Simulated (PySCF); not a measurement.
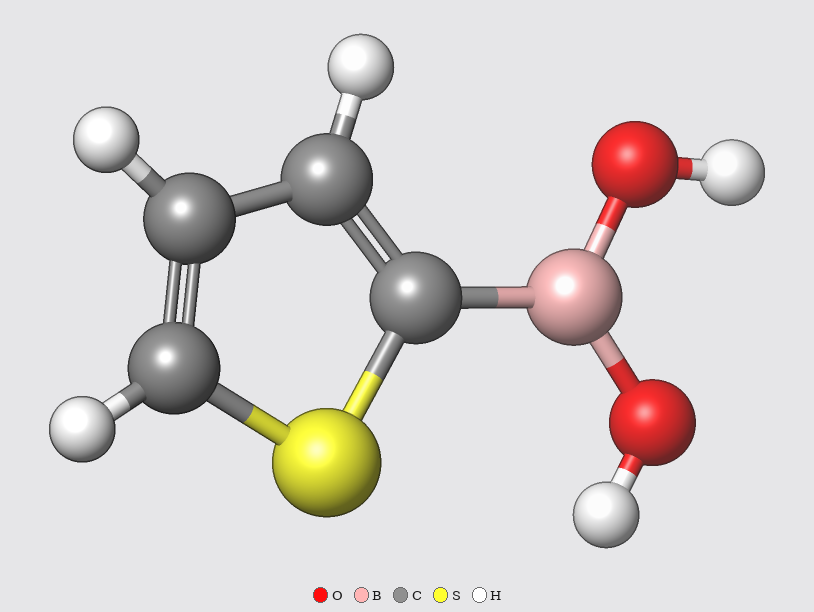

Computed geometry: GFN2-xTB optimisation. No frequency run is at hand to confirm it as a minimum. Properties computed with PBE0/def2-SVPD, gas phase (PySCF 2.14.0). Excitations: vertical, linear response.

> Give the HOMO energy (Kohn–Sham orbital) at this level.

−7.09 eV.

> Estimate the LUMO energy (Kohn–Sham orbital).

−1.08 eV.

> Estimate the dipole moment.

0.84 D.

> Estimate the mean static polarisability.

83.7 bohr³.

The geometry is semi-empirical. Around B such bond lengths and angles can be off by a tenth of an ångström or more and by several degrees, and values that hang on the shape move with them.

Timing: the TDDFT PBE0/def2-SVPD run behind this (13 atoms in its input) took 38 s (wall time) on one thread of Arm Neoverse V1, with a peak memory of 0.87 GiB. The host was shared with other jobs, which can slow a run.
